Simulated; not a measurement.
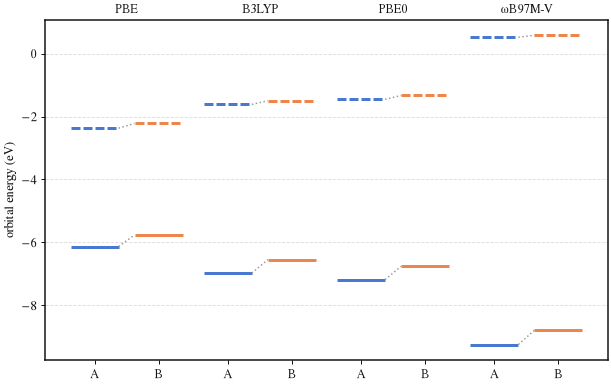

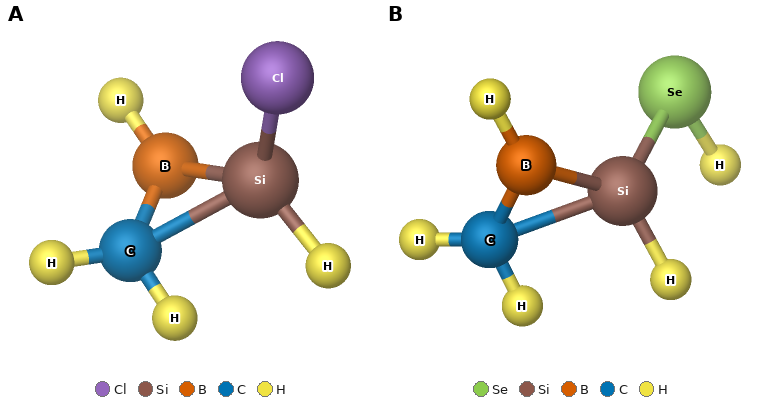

One change: A, CH₄BClSi (SMILES Cl[Si@@H]1BC1), becomes B, CH₅BSeSi (SMILES [SeH][Si@H]1BC1). Cl on Si is replaced by SeH. HOMO (solid) and LUMO (dashed) computed in def2-TZVPP at PBE0-D4/def2-TZVP geometries, both minima by their frequencies, gas phase. Empty levels above zero depend strongly on the basis.

> What does the change do to HOMO and LUMO?

PBE: the HOMO rises by 0.37 eV, the LUMO rises by 0.15 eV, and the separation goes from 3.76 to 3.54 eV. B3LYP: the HOMO rises by 0.43 eV, the LUMO rises by 0.12 eV, and the separation goes from 5.35 to 5.04 eV. PBE0: the HOMO rises by 0.42 eV, the LUMO rises by 0.12 eV, and the separation goes from 5.72 to 5.42 eV. ωB97M-V: the HOMO rises by 0.45 eV, the LUMO rises by 0.06 eV, and the separation goes from 9.76 to 9.37 eV.

> Do the functionals agree on the effect?

They agree on the direction for both levels; the HOMO shift lies between 0.37 and 0.45 eV and the LUMO shift between 0.06 and 0.15 eV, while the separations themselves differ by up to 6.0 eV between functionals.
